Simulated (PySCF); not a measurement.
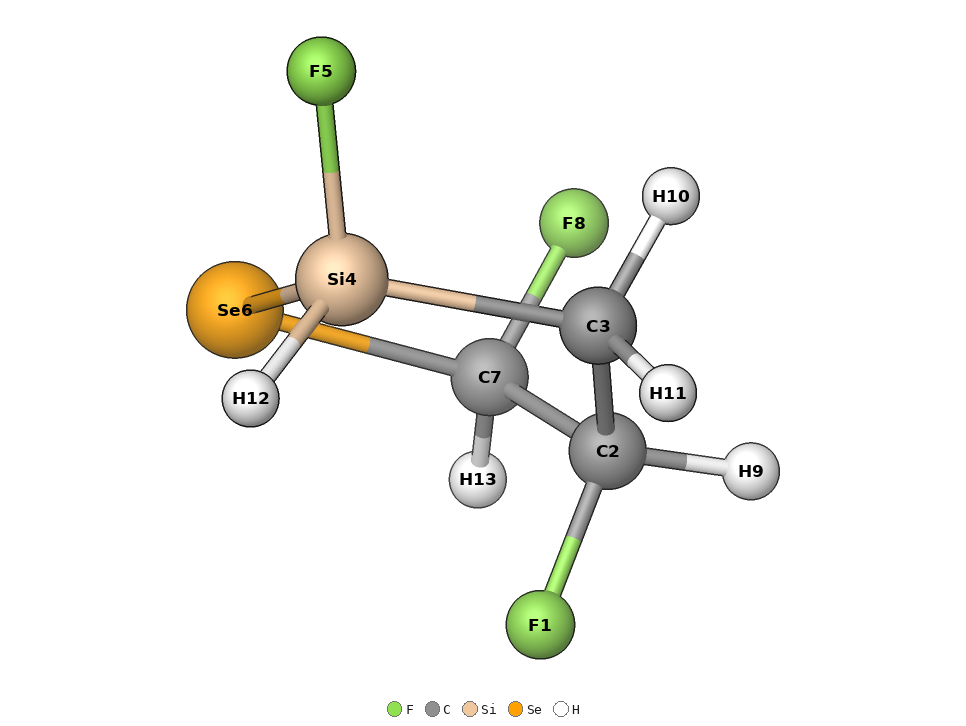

The geometry was computed by an optimisation with GFN2-xTB. No frequency run is at hand to confirm it as a minimum. Properties computed with B3LYP/pcJ-1 (pcSseg-1 on Se) indirect spin-spin coupling, non-relativistic, gas phase (PySCF 2.14.0). Isotopes: 13C, 19F, 1H, 29Si.

Give the spin–spin coupling constants of these pairs, with the number of bonds between them: Si4/H12, Si4/F5, F1/C3, C2/Si4, C3/F5.

```
    pair  bonds apart  J (Hz)
Si4, H12            1  −298.9
 Si4, F5            1   446.2
  F1, C3            2    22.2
 C2, Si4            2    −0.5
  C3, F5            2     7.6
```

Density functionals are unreliable for couplings to fluorine, so those rows may be far off.

The geometry is semi-empirical. Around Se, Si such bond lengths and angles can be off by a tenth of an ångström or more and by several degrees, and values that hang on the shape move with them.

Time and hardware: the PySCF run behind this (13 atoms in its input) needed 3.7 min on one thread of Arm Neoverse N1, with a peak memory of 1.1 GiB. The host was shared with other jobs, which can slow a run.
